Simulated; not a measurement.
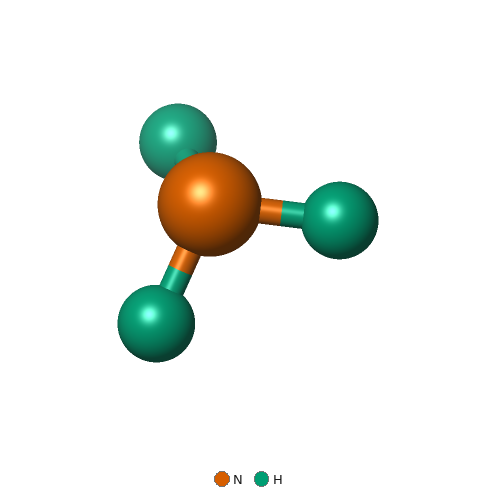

A ball-and-stick model of a molecule.

The computed structure is the end point of a PBE0-D4/def2-TZVP optimisation.

Give the formula.

Answer. NH3, 4 atoms: 1 nitrogen and 3 hydrogen.

Give the symmetry (Schoenflies symbol).

Answer. C3v.

How many sets of symmetry-equivalent atoms are there?

Answer. 2: 1 N, 3 H.

Count the bonded pairs by element.

Answer. 3 N–H. Sticks follow a distance rule.

The parts below concern this one geometry. Atoms keep their numbers from picture to picture.

### Shape

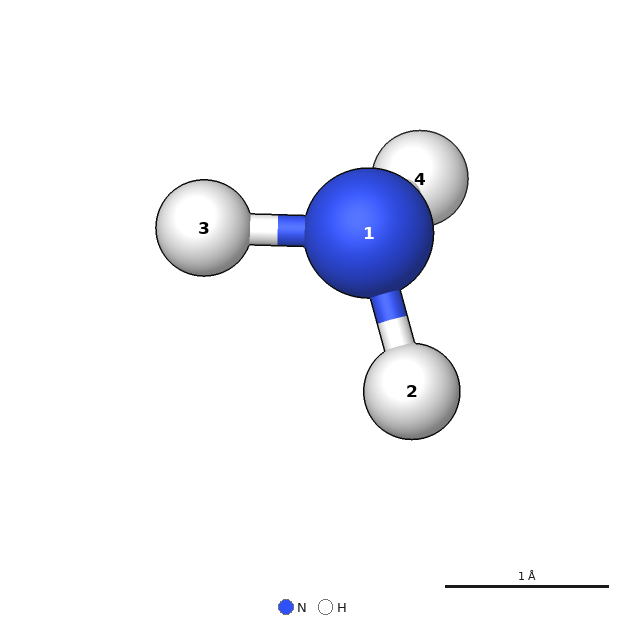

Give the bond lengths.

```json
{"bond": "N1–H2", "length (Å)": "1.013"}
{"bond": "N1–H3", "length (Å)": "1.013"}
{"bond": "N1–H4", "length (Å)": "1.013"}
```

### Electronic properties

Level of theory: RKS PBE0-D4/def2-TZVP.

Estimate the dipole moment.

Answer. 1.69 D.

### Charges

The questions are on Mulliken charges. Method: RKS PBE0-D4/def2-TZVP.

List the Mulliken charges.

```tsv
atom	value (e)
N1	−0.70
H2	0.23
H3	0.23
H4	0.23
```

### Thermal motion

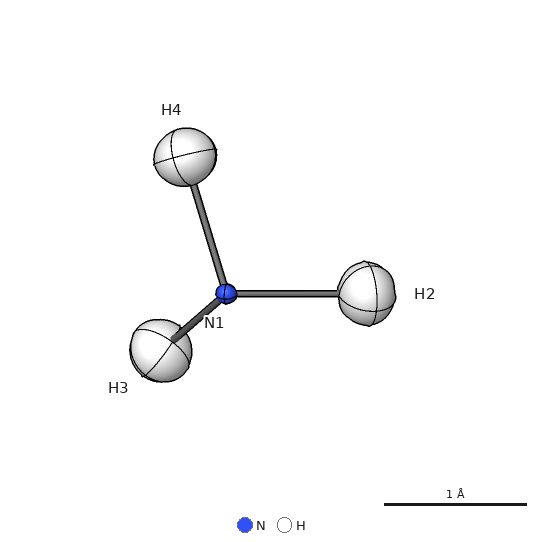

Displacement ellipsoids at the 50 % level, enlarged 2 times, from the internal vibrations of the free molecule (harmonic, no overall translation or rotation; no half-axis is drawn under 0.075 Å). Vibrations computed with RKS PBE0-D4/def2-TZVP. Temperature: 400 K.

Which atom moves most?

Answer. H2, H3, H4, with U_eq = 0.0052 Å².

List U_eq and the three principal root-mean-square amplitudes for each kind of atom.

```json
{"atom": "N1", "U_eq (Å²)": "0.00011", "rms amplitudes (Å)": "0.008, 0.008, 0.014"}
{"atom": "H2, H3, H4", "U_eq (Å²)": "0.0052", "rms amplitudes (Å)": "0.066, 0.074, 0.075"}
```

Mulliken values depend strongly on the basis set and can even reverse the polarity of a bond.

Wall-clock times with 4 atoms in the input: PBE0-D4/def2-TZVP relaxation, 0.5 s; PBE0-D4/def2-TZVP vibrational analysis, 1.6 s. They ran on 8 threads of Arm Neoverse V2. Launch command: `dft run in.yaml --threads 8 --pin off --events-out ev --progress --plain --max-ram 19148MiB`. This isn't a like-for-like benchmark. The hosts were shared with other jobs. The program was a development build.
